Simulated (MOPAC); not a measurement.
# C2H3N (SMILES C#CN) at PM3

What is the adiabatic ionisation energy of C2H3N at PM3? 

The results are computed with MOPAC 23.2.5.

4 further runs of the same task are left out: 4 set aside as unsound or not needed.

## 1. The structure to begin with

C2H3N: 6 atoms, total charge 0, spin state singlet. SMILES: `C#CN`. All atoms were displaced at random from a relaxed shape. The run starts from this shape.

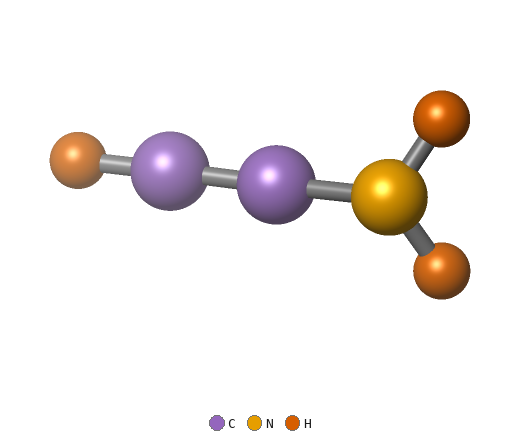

Viewed from a chosen angle; carbon purple, nitrogen amber, hydrogen orange.

## 2. A structure relaxation at PM3

input.mop

```
GNORM=0.01 BONDS MULLIK DISP CYCLES=300 PM3 AUX(PRECISION=9) THREADS=1
C2H3N, PM3
C#CN
C     -1.170971 1    -0.476629 1    -0.722395 1
C     -0.166880 1    -0.148536 1    -0.118216 1
N      0.910431 1     0.140454 1     0.613772 1
H     -2.030470 1    -0.767958 1    -1.249165 1
H      1.727797 1     0.385115 1     0.053515 1
H      0.780418 1     0.790745 1     1.354299 1
```

The run is started by

```bash
mopac input.mop
```

input.out:

```text
MOPAC v23.2.5
PM3 CALCULATION RESULTS
[...]
 *  GNORM      - EXIT WHEN GRADIENT NORM DROPS BELOW 0.010
[...]
           Empirical Formula: C2 H3 N  =     6 atoms
      MOLECULAR POINT GROUP   :   Cs
[...]
 CYCLE:     1 TIME:   0.004 TIME LEFT:  2.00D  GRAD.:   143.316 HEAT:  54.57328
[...]
 CYCLE:    25 TIME:   0.000 TIME LEFT:  2.00D  GRAD.:     0.009 HEAT:  51.45280
[...]
     SCF FIELD WAS ACHIEVED
[...]
                              SUM =         51.45280 KCAL/MOL = FINAL HEAT OF FORMATION
          TOTAL ENERGY            =       -443.56156 EV
          ELECTRONIC ENERGY       =      -1141.39231 EV
          CORE-CORE REPULSION     =        697.83075 EV
          COSMO AREA              =         81.63 SQUARE ANGSTROMS
          COSMO VOLUME            =         62.90 CUBIC ANGSTROMS
          GRADIENT NORM           =          0.00888          =       0.00363 PER ATOM
          IONIZATION POTENTIAL    =          9.260235 EV
          HOMO LUMO ENERGIES (EV) =         -9.260  1.804
          NO. OF FILLED LEVELS    =          8
          MOLECULAR WEIGHT        =         41.0524         POINT GROUP:  Cs
[...]
                             CARTESIAN COORDINATES
   1    C       -1.162420209    -0.473677822    -0.722311082
   2    C       -0.188713148    -0.148891288    -0.112620083
   3    N        0.946919741     0.119514343     0.633455892
   4    H       -2.030458617    -0.757860732    -1.267313589
   5    H        1.678337519     0.412900127     0.025551679
   6    H        0.739693066     0.821961420     1.307424940
           Empirical Formula: C2 H3 N  =     6 atoms
      MOLECULAR POINT GROUP   :   Cs
[...]
              NET ATOMIC CHARGES AND DIPOLE CONTRIBUTIONS
  ATOM NO.   TYPE          CHARGE      No. of ELECS.   s-Pop       p-Pop
    1          C          -0.200815        4.2008     1.20423     2.99659
    2          C          -0.239393        4.2394     1.22572     3.01367
    3          N           0.193452        4.8065     1.36496     3.44158
    4          H           0.200117        0.7999     0.79988
    5          H           0.023315        0.9767     0.97669
    6          H           0.023323        0.9767     0.97668
 DIPOLE           X         Y         Z       TOTAL
 POINT-CHG.     0.537     0.149     0.346     0.656
 HYBRID        -0.335     1.144    -0.610     1.339
 SUM            0.203     1.293    -0.264     1.335
[...]
 * JOB ENDED NORMALLY *
[...]
```

It took 0.06 s on 1 thread of Arm Neoverse N1, shared host.

The path in brief:

| step | energy from the first frame kept (eV) | largest force (eV/Å) |
| --- | --- | --- |
| 0 | 0.0000 | 4.3868 |
| 1 | -0.0233 | 4.7524 |
| 2 | -0.0861 | 1.8717 |
| 3 | -0.1109 | 1.4391 |
| 4 | -0.1267 | 0.5070 |
| 5 | -0.1286 | 0.4230 |
| 6 | -0.1312 | 0.2933 |
| 7 | -0.1320 | 0.4611 |
| 8 | -0.1343 | 0.0816 |
| 9 | -0.1348 | 0.0403 |
| 10 | -0.1350 | 0.0400 |
| 11 | -0.1351 | 0.0333 |
| 12 | -0.1353 | 0.0134 |
| 13 | -0.1353 | 0.0113 |
| 14 | -0.1353 | 0.0067 |
| 15 | -0.1353 | 0.0047 |
| 16 | -0.1353 | 0.0054 |
| 17 | -0.1353 | 0.0042 |
| 18 | -0.1353 | 0.0028 |
| 19 | -0.1353 | 0.0024 |
| 20 | -0.1353 | 0.0023 |
| 21 | -0.1353 | 0.0009 |
| 22 | -0.1353 | 0.0004 |
| 23 | -0.1353 | 0.0003 |
| 24 | -0.1353 | 0.0002 |

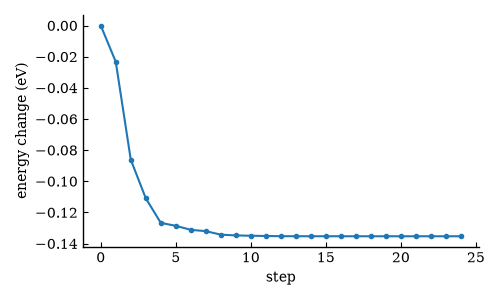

Energy along the run.

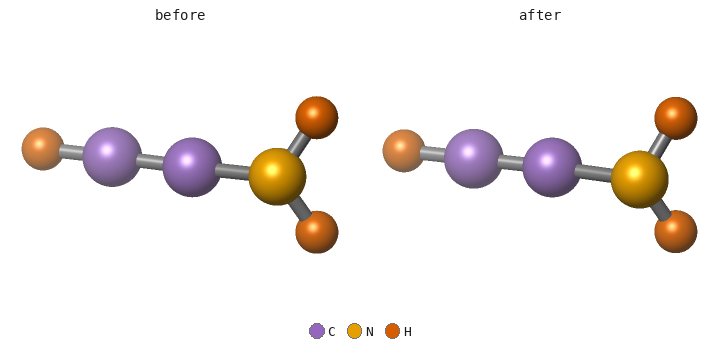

Before and after, at one scale.

After the run. Bond lengths: C1–C2 1.194 Å, C2–N3 1.385 Å, C1–H4 1.064 Å, N3–H5 0.995 Å, N3–H6 0.995 Å. Angles: C1–C2–N3 175.2°, C2–C1–H4 179.7°, C2–N3–H5 109.3°, C2–N3–H6 109.3°, H5–N3–H6 111.0°.

## 3. The doublet cation: a geometry optimisation at PM3

mol.mop

```
PM3 GNORM=0.05 CYCLES=300 UHF DOUBLET CHARGE=1 DISP THREADS=1 AUX(PRECISION=6)
C2H3N

C     -1.162420 +1    -0.473678 +1    -0.722311 +1
C     -0.188713 +1    -0.148891 +1    -0.112620 +1
N      0.946920 +1     0.119514 +1     0.633456 +1
H     -2.030459 +1    -0.757861 +1    -1.267314 +1
H      1.678338 +1     0.412900 +1     0.025552 +1
H      0.739693 +1     0.821961 +1     1.307425 +1
```

The run is started by

```bash
mopac mol.mop
```

mol.out:

```text
MOPAC v23.2.5
PM3 CALCULATION RESULTS
[...]
 *  GNORM      - EXIT WHEN GRADIENT NORM DROPS BELOW 0.050
[...]
           Empirical Formula: C2 H3 N  =     6 atoms
      MOLECULAR POINT GROUP   :   Cs
[...]
 CYCLE:     1 TIME:   0.004 TIME LEFT:  2.00D  GRAD.:   157.034 HEAT:  256.0947
[...]
 CYCLE:    23 TIME:   0.000 TIME LEFT:  2.00D  GRAD.:     0.019 HEAT:  241.4943
[...]
     SCF FIELD WAS ACHIEVED
[...]
                              SUM =        241.49433 KCAL/MOL = FINAL HEAT OF FORMATION
          TOTAL ENERGY            =       -435.32058 EV
          ELECTRONIC ENERGY       =      -1134.29893 EV
          CORE-CORE REPULSION     =        698.97834 EV
          COSMO AREA              =         81.45 SQUARE ANGSTROMS
          COSMO VOLUME            =         62.56 CUBIC ANGSTROMS
          GRADIENT NORM           =          0.01878          =       0.00767 PER ATOM
          IONIZATION POTENTIAL    =         16.540615 EV
          ALPHA SOMO LUMO (EV)    =        -16.541 -5.141
          BETA  SOMO LUMO (EV)    =        -17.560 -7.468
          NO. OF ALPHA ELECTRONS  =          8
          NO. OF BETA  ELECTRONS  =          7
          MOLECULAR WEIGHT        =         41.0524         POINT GROUP:  C2v
[...]
                             CARTESIAN COORDINATES
   1    C       -1.172650748    -0.494677874    -0.723269677
   2    C       -0.179438754    -0.135051774    -0.110197082
   3    N        0.902041468     0.256365606     0.557052150
   4    H       -2.047301466    -0.811198476    -1.262987866
   5    H        1.790281207     0.178843946     0.144336620
   6    H        0.815194911     0.623910507     1.464082162
           Empirical Formula: C2 H3 N  =     6 atoms
      MOLECULAR POINT GROUP   :   C2v
[...]
              NET ATOMIC CHARGES AND DIPOLE CONTRIBUTIONS
  ATOM NO.   TYPE          CHARGE      No. of ELECS.   s-Pop       p-Pop
    1          C           0.266260        3.7337     1.22057     2.51317
    2          C          -0.466233        4.4662     1.22102     3.24522
    3          N           0.872980        4.1270     1.10531     3.02171
    4          H           0.232427        0.7676     0.76757
    5          H           0.047271        0.9527     0.95273
    6          H           0.047294        0.9527     0.95271
 DIPOLE           X         Y         Z       TOTAL
 POINT-CHG.     1.347     0.487     0.831     1.655
 HYBRID         0.196     0.071     0.121     0.241
 SUM            1.543     0.558     0.952     1.897
[...]
                    (S**2)  =    0.835657
[...]
 * JOB ENDED NORMALLY *
[...]
```

Wall time 0.08 s (1 thread of Arm Neoverse N1, shared host).

The path in brief:

| step | energy from the first frame kept (eV) | largest force (eV/Å) |
| --- | --- | --- |
| 0 | 0.0000 | 4.4505 |
| 1 | -0.0551 | 6.7646 |
| 2 | -0.3975 | 1.9399 |
| 3 | -0.4603 | 2.2448 |
| 4 | -0.5229 | 1.2824 |
| 5 | -0.5658 | 2.0140 |
| 6 | -0.5713 | 1.8575 |
| 7 | -0.6124 | 0.4956 |
| 8 | -0.6197 | 0.1668 |
| 9 | -0.6237 | 0.1433 |
| 10 | -0.6309 | 0.1523 |
| 11 | -0.6320 | 0.1164 |
| 12 | -0.6325 | 0.0535 |
| 13 | -0.6328 | 0.0562 |
| 14 | -0.6330 | 0.0301 |
| 15 | -0.6330 | 0.0204 |
| 16 | -0.6331 | 0.0191 |
| 17 | -0.6331 | 0.0228 |
| 18 | -0.6331 | 0.0153 |
| 19 | -0.6331 | 0.0044 |
| 20 | -0.6331 | 0.0032 |
| 21 | -0.6331 | 0.0020 |
| 22 | -0.6331 | 0.0004 |

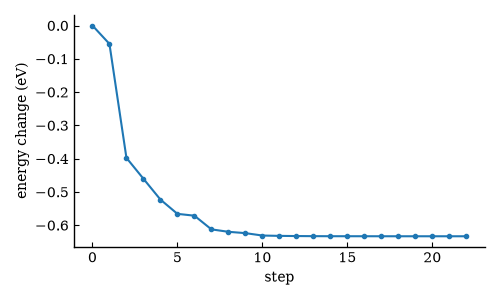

Energy along the run.

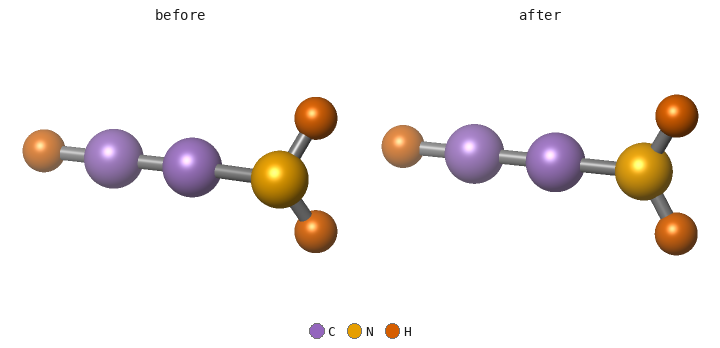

Before and after, at one scale.

After the run. Bond lengths: C1–C2 1.221 Å, C2–N3 1.330 Å, C1–H4 1.075 Å, N3–H5 0.983 Å, N3–H6 0.983 Å. Angles: C1–C2–N3 180.0°, C2–C1–H4 180.0°, C2–N3–H5 120.1°, C2–N3–H6 120.1°, H5–N3–H6 119.8°.

## 4. Results

Level: PM3.

```
                                                               quantity           value
                                    run 1, PM3: total energy at the end    -16.30059 Eh
                                              run 1, PM3: dipole moment          1.33 D
                                                run 1, PM3: HOMO energy        -9.26 eV
                                                run 1, PM3: LUMO energy         1.80 eV
                                              run 1, PM3: HOMO–LUMO gap        11.06 eV
                                          run 1, PM3: heat of formation   51.5 kcal/mol
                                doublet cation: total energy at the end    -15.99774 Eh
                             doublet cation: HOMO energy (over α and β)       -16.54 eV
                             doublet cation: LUMO energy (over α and β)        -7.47 eV
                                      doublet cation: heat of formation  241.5 kcal/mol
                                                   doublet cation: ⟨S²⟩           0.836
adiabatic ionisation energy (to the doublet cation, no zero-point term)        8.241 eV
```

**Reading.** The adiabatic ionisation energy (to the doublet cation, no zero-point term) is 8.24 eV (795 kJ/mol). The optimisation (run 1, PM3) took 24 steps and changed the energy by -0.135 eV. Mulliken charges (run 1, PM3) run from -0.29 on C1 to +0.31 on H4. The optimisation (doublet cation) took 22 steps and changed the energy by -0.633 eV.
